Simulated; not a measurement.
# Neighbours in LuBi, shell by shell

LuBi in the cubic space group F4̄3m; a = 6.874 Å. The picture shows the structure after relaxing cell and atoms with PBEsol.

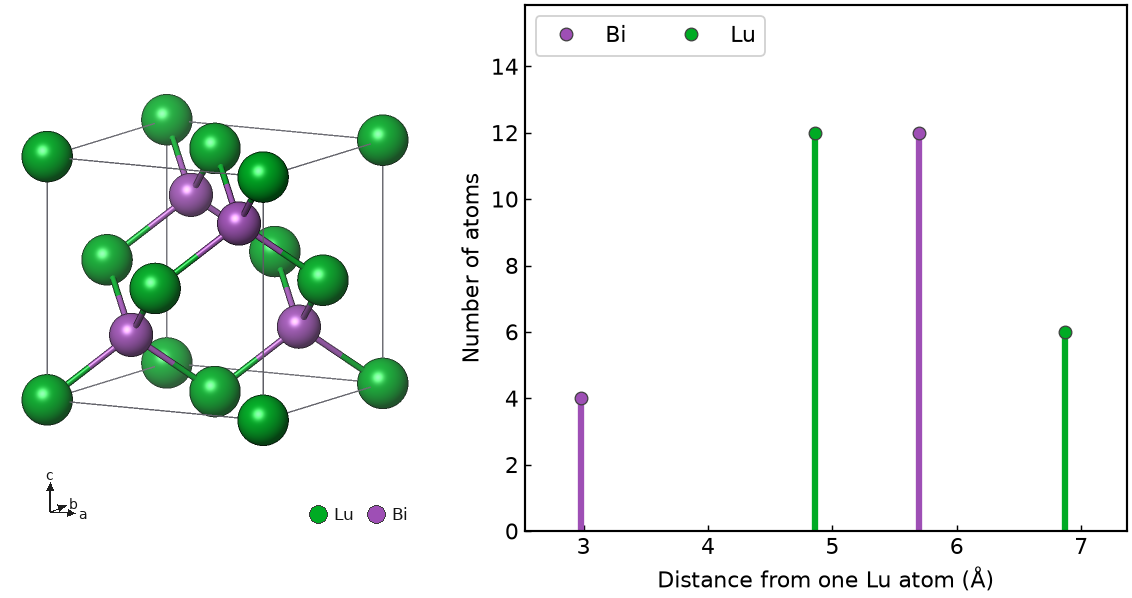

Counting outward from one Lu, the atoms come in shells: 4 Bi at 2.98 Å, 12 Lu at 4.86 Å, 12 Bi at 5.70 Å and 6 Lu at 6.87 Å. These are the distances at which a pair distribution function of the crystal peaks. The nearest other Lu atoms lie 4.86 Å away, 1.63 times as far as the first shell.

| distance (Å) | element | atoms |
| --- | --- | --- |
| 2.976 | Bi | 4 |
| 4.860 | Lu | 12 |
| 5.699 | Bi | 12 |
| 6.874 | Lu | 6 |

The structure was constructed for the calculation and doesn't come from an experiment.

The run (cell relaxation, PBEsol, LuBi, 2 atoms, k-mesh 8×8×8, cutoff 420 eV) took 8.8 s on 2 threads of Arm Neoverse V2, shared host.
